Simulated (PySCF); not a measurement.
# Two runs on C₃HF₃

System: C₃HF₃, SMILES C#CC(F)(F)F.
Method of run 1: GIAO PBE0/cc-pVDZ NMR shielding, non-relativistic, gas phase (PySCF 2.14.0).

The geometry comes from this level: PBE0-D3(BJ)/def2-SVP. Text and figures count atoms from 1; the logs count them from 0 in places.

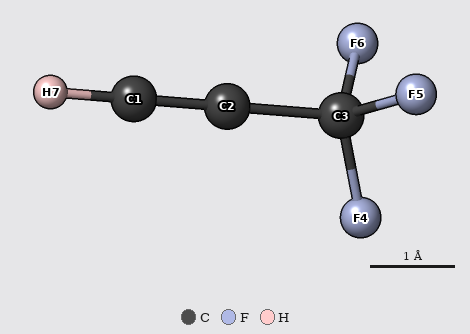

The input geometry (ball-and-stick view, seen at a tilt; atoms are numbered from 1 in the order of the input). Bond lengths as drawn: C–C 1.21 to 1.47 Å, C–F 1.33 Å and C–H 1.08 Å.

The input, run 1:
```
{"job": {"kind": "nmr", "xc": "PBE0", "basis": "cc-pVDZ", "pop": true}, "charge": 0, "multiplicity": 1}
C      1.628685     0.567921    -0.228533
C      0.516436     0.165422     0.010424
C     -0.838120    -0.322072     0.301701
F     -1.068777    -1.484369    -0.305982
F     -1.756599     0.546592    -0.115367
F     -1.009997    -0.502566     1.609585
H      2.620222     0.927072    -0.440778
```

The first line tells a small driver script what to run in PySCF; the rest is the geometry in Å.

Command:
```bash
OMP_NUM_THREADS=1 python <driver script> task.json out
```

Hardware: 1 CPU thread, shared host.

Output (run 1):
```
coarse grid: 7136 points
cycle   1  E = -413.8181639173  dE =  1.068e+00  |g| = 9.148e-01  |ddm| = 5.401e+00
cycle   2  E = -413.6678110699  dE =  1.504e-01  |g| = 1.342e+00  |ddm| = 2.947e+00
cycle   3  E = -413.9593608878  dE = -2.915e-01  |g| = 1.756e-01  |ddm| = 1.754e+00
cycle   4  E = -413.9659682092  dE = -6.607e-03  |g| = 7.401e-02  |ddm| = 2.941e-01
cycle   5  E = -413.9672899073  dE = -1.322e-03  |g| = 1.444e-02  |ddm| = 1.002e-01
cycle   6  E = -413.9673409232  dE = -5.102e-05  |g| = 1.901e-03  |ddm| = 2.758e-02
cycle   7  E = -413.9673417918  dE = -8.686e-07  |g| = 3.208e-04  |ddm| = 3.701e-03
final grid: 73808 points
cycle   8  E = -413.9736912781  dE = -2.804e-05  |g| = 5.590e-03  |ddm| = 4.586e-02
cycle   9  E = -413.9736880378  dE =  3.240e-06  |g| = 7.443e-03  |ddm| = 1.777e-02
cycle  10  E = -413.9736974474  dE = -9.410e-06  |g| = 4.394e-04  |ddm| = 9.432e-03
cycle  11  E = -413.9736974784  dE = -3.103e-08  |g| = 2.785e-04  |ddm| = 1.201e-03
cycle  12  E = -413.9736974936  dE = -1.514e-08  |g| = 1.338e-04  |ddm| = 4.647e-04
cycle  13  E = -413.9736974981  dE = -4.500e-09  |g| = 1.423e-05  |ddm| = 1.889e-04
cycle  14  E = -413.9736974981  dE = -4.809e-11  |g| = 4.272e-06  |ddm| = 2.780e-05
converged SCF energy = -413.9736974981

GIAO shielding tensors (ppm)
atom      isotropic    diamagn.    paramagn.     s11        s22        s33       span
  0 C      122.086     265.676    -143.591     60.502     60.546    245.208    184.706
  1 C      126.291     258.164    -131.873     40.158     40.193    298.523    258.364
  2 C       82.437     244.843    -162.406     73.029     87.115     87.167     14.138
  3 F      262.647     471.107    -208.459    184.810    252.139    350.994    166.184
  4 F      262.612     471.171    -208.559    184.887    252.293    350.655    165.767
  5 F      262.660     470.388    -207.728    184.940    252.225    350.816    165.876
  6 H       28.973      32.924      -3.951     24.539     24.540     37.841     13.301
```

For run 2 the input was changed thus:
```diff
-"basis": "cc-pVDZ"
+"basis": "pcSseg-0"
```

What does this change do to the results?

The total energy of run 2 is 609.3 kcal/mol higher, which measures the change of settings and not a stability. The HOMO goes from −9.05 to −9.58 eV. The LUMO goes from 0.04 to −0.24 eV. The dipole moment goes from 2.13 to 2.62 D. Of all shieldings, the largest change is that of C3, by −24.1 ppm. The SCF takes 13 iterations against 14. The basis functions go from 89 to 56.

Output (run 2):
```
coarse grid: 7136 points
cycle   1  E = -412.9352869172  dE =  1.037e+00  |g| = 8.262e-01  |ddm| = 3.180e+00
cycle   2  E = -412.8111283405  dE =  1.242e-01  |g| = 1.246e+00  |ddm| = 1.972e+00
cycle   3  E = -413.0749830203  dE = -2.639e-01  |g| = 1.459e-01  |ddm| = 1.052e+00
cycle   4  E = -413.0794532592  dE = -4.470e-03  |g| = 5.882e-02  |ddm| = 1.542e-01
cycle   5  E = -413.0802913627  dE = -8.381e-04  |g| = 1.208e-02  |ddm| = 5.026e-02
cycle   6  E = -413.0803226922  dE = -3.133e-05  |g| = 5.368e-04  |ddm| = 1.289e-02
cycle   7  E = -413.0803227805  dE = -8.830e-08  |g| = 9.283e-05  |ddm| = 8.983e-04
final grid: 73808 points
cycle   8  E = -413.0027806863  dE = -1.118e-05  |g| = 2.572e-03  |ddm| = 1.394e-02
cycle   9  E = -413.0027813327  dE = -6.464e-07  |g| = 1.842e-03  |ddm| = 3.559e-03
cycle  10  E = -413.0027818232  dE = -4.905e-07  |g| = 8.864e-04  |ddm| = 1.833e-03
cycle  11  E = -413.0027820104  dE = -1.873e-07  |g| = 1.164e-04  |ddm| = 7.415e-04
cycle  12  E = -413.0027820130  dE = -2.526e-09  |g| = 4.094e-05  |ddm| = 1.148e-04
cycle  13  E = -413.0027820132  dE = -2.652e-10  |g| = 4.835e-06  |ddm| = 3.560e-05
converged SCF energy = -413.0027820132

GIAO shielding tensors (ppm)
atom      isotropic    diamagn.    paramagn.     s11        s22        s33       span
  0 C      103.791     268.607    -164.816     34.828     34.882    241.664    206.836
  1 C      112.956     286.583    -173.627     19.563     19.605    299.701    280.138
  2 C       58.292     233.109    -174.817     42.828     65.989     66.058     23.229
  3 F      249.156     472.583    -223.427    160.336    255.097    332.035    171.700
  4 F      249.126     472.711    -223.585    160.426    255.253    331.699    171.273
  5 F      249.168     471.593    -222.426    160.483    255.191    331.829    171.346
  6 H       29.713      28.275       1.438     25.648     25.648     37.843     12.195
```

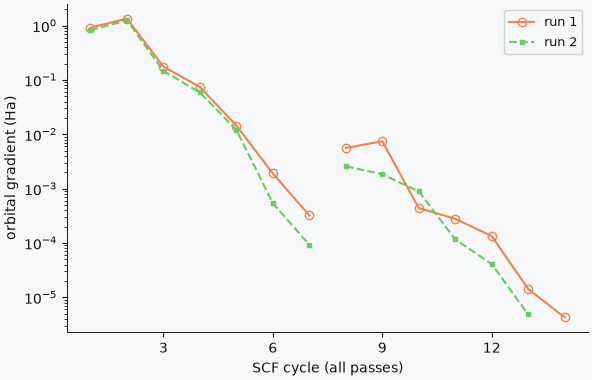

Convergence of the two runs: orbital gradient against the SCF cycle. A break in a curve parts two SCF passes (coarse and final grid). Run 1 takes 14 cycles in all, and run 2 takes 13.

The two runs side by side:

| quantity | run 1 | run 2 |
| --- | --- | --- |
| outcome | converged | converged |
| total energy (hartree) | −413.973697 | −413.002782 |
| HOMO (eV) | −9.05 | −9.58 |
| LUMO (eV) | 0.04 | −0.24 |
| dipole moment (D) | 2.13 | 2.62 |
| shielding of C1 (ppm) | 122.1 | 103.8 |
| shielding of C2 (ppm) | 126.3 | 113.0 |
| shielding of C3 (ppm) | 82.4 | 58.3 |
| shielding of F4 (ppm) | 262.6 | 249.2 |
| shielding of F5 (ppm) | 262.6 | 249.1 |
| shielding of F6 (ppm) | 262.7 | 249.2 |
| shielding of H7 (ppm) | 29.0 | 29.7 |
| SCF iterations | 14 | 13 |
| basis functions | 89 | 56 |
| wall time (shared host) | 4.8 s | 2.8 s |

Hardware for the timed runs behind this: one thread of Arm Neoverse V1. The machines were shared with other jobs.
